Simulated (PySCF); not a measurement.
BF2H3SeSi (SMILES FB(F)[SiH2][SeH])

Input file:

```
{"job": {"kind": "hnmr", "xc": "PBE", "basis": {"default": "pcSseg-1", "Se": "x2c-TZVPall-2c"}, "rel": "so"}, "charge": 0, "multiplicity": 1}
F      0.032272    -2.498540     0.090974
B     -0.419920    -1.261749     0.107802
F     -1.717264    -1.109723     0.285432
Si     0.813619     0.340529    -0.093188
Se    -0.453926     2.177786    -0.593161
H      1.612106     0.510741     1.161220
H      1.771688     0.143178    -1.220996
H     -1.583851     1.680023     0.209245
```

Launched as:

```sh
OMP_NUM_THREADS=1 python heavy_run.py task.json out
```

Geometry: PBE0-D3(BJ)/def2-SVP.

All numbers below come from PBE/pcSseg-1 Se:x2c-TZVPall-2c, SCF density, gas phase, X2C in PySCF 2.14.0.

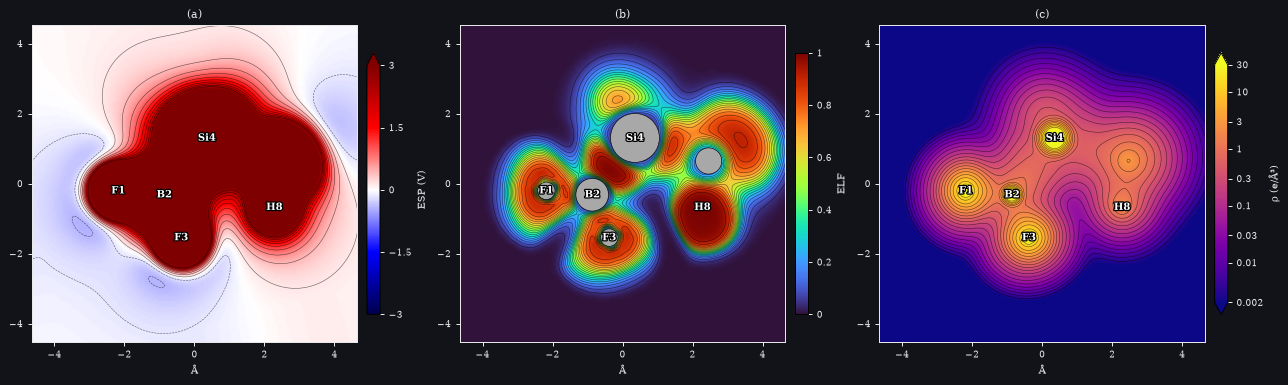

Figure 1. (a) electrostatic potential; (b) electron localisation function; (c) total electron density on the plane of atoms F1, B2 and F3. Grey discs cover the atomic cores in the ELF map.

Question: Read the bonding off the picture.

Answer: Atoms in the plane: F, B, Si and H. B–F (1.32 Å): the density is about 2.2 e/Å³ at the midpoint; the ELF peaks at about 0.85 between the atoms (a polar covalent bond). Si–B (2.03 Å): ρ at the midpoint is about 0.77 e/Å³; the ELF peaks at about 1 between the atoms (a shared electron pair). The ELF also peaks beside F3, F1 and Se5, away from the bonds: lone-pair regions. Outside the dense part of the molecule the potential is most negative (−0.5 V) near F1.

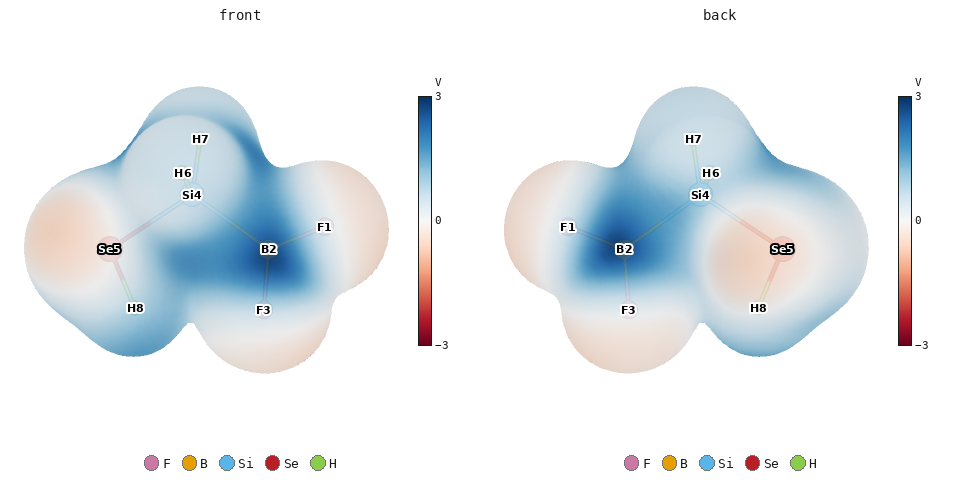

Figure 2. The molecular electrostatic potential painted on the density surface at 0.004 e/bohr³, seen from the front and from behind; red is negative and blue positive.

Question: Which sites attract a positive test charge, and which a negative one?

Answer: A positive charge is drawn to the negative regions and a negative charge to the positive ones. The most negative region (about −0.6 V, or −14 kcal/mol for a unit charge) lies over Se5, the most positive (about +2.7 V, or +62 kcal/mol for a unit charge) over B2.

Question: How polar is the molecule by this calculation?

Answer: Its dipole moment is 0.43 D.

Time and hardware: the PBE/pcSseg-1 Se:x2c-TZVPall-2c NMR shielding run behind this (8 atoms in its input) took 70 s of wall time on one thread of Arm Neoverse N1, with a peak memory of 0.8 GiB. The host was shared with other jobs.
